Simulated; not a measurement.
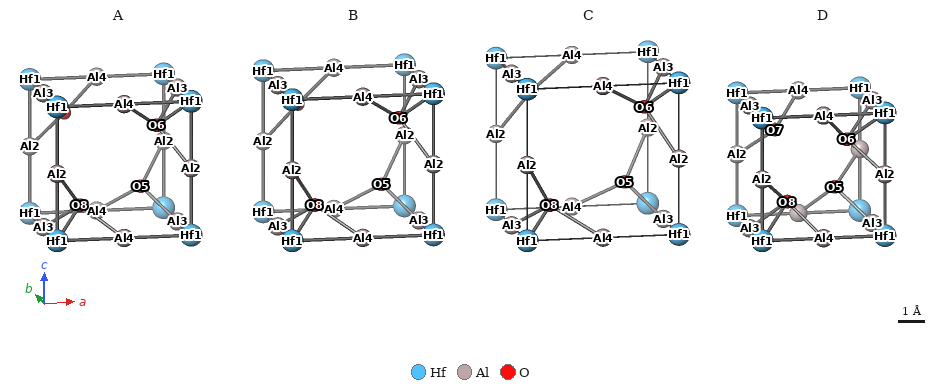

4 geometries from one relaxation of a crystal of HfAl$_{3}$O$_{4}$ (a generated structure, set up in P-43m) (coarse preliminary run), in shuffled order. A ball-and-stick model of the cell of the calculation, seen slightly off an axis.

Method: DFT PBE, scalar-relativistic, plane waves, PAW. Settings: plane-wave cutoff 420 eV; k-point mesh 4 × 4 × 4; occupations gaussian; smearing width 0.1 eV; no spin polarisation; cell and atoms relaxed; force threshold 0.04 eV/Å; at most 70 steps.

Question: Order the frames from highest to lowest energy.

Answer: D, A, B, C. They are steps 0, 2, 6, 14, at +619 meV per atom, +316 meV per atom, +237 meV per atom relative to the last. The largest moves relative to the cell, 0.70 Å, are those of O5, O6, O7 and O8. O6 goes along [1 −1 1]. Al and Hf stay in place. Cell: a = b = c 4.842 → 5.982 Å (+23.5 %). Volume +88.6 %. Near-neighbour distances that change, for instance: Hf1–Al2 2.421 → 2.991 Å, Al2–O5 2.115 → 2.453 Å, Hf1–O5 2.151 → 1.958 Å. The space group stays P-43m (No. 215). After 10 accepted moves (14 points after the start) the energy has fallen by 619 meV per atom. The largest force component goes from 0.32 to 0.0016 eV/Å. The pressure goes from 13.29 to 0.25 GPa. The line search rejected the trial step at point 4 of the run, counted from 0. The SCF was repeated 3 times at an unchanged geometry on a basis and grid sized afresh for the cell, which shifted the energy by 136 meV per atom at most. The run took 90 s on 1 thread of Arm Neoverse V2, with other jobs on the host, peak memory 0.4 GiB.
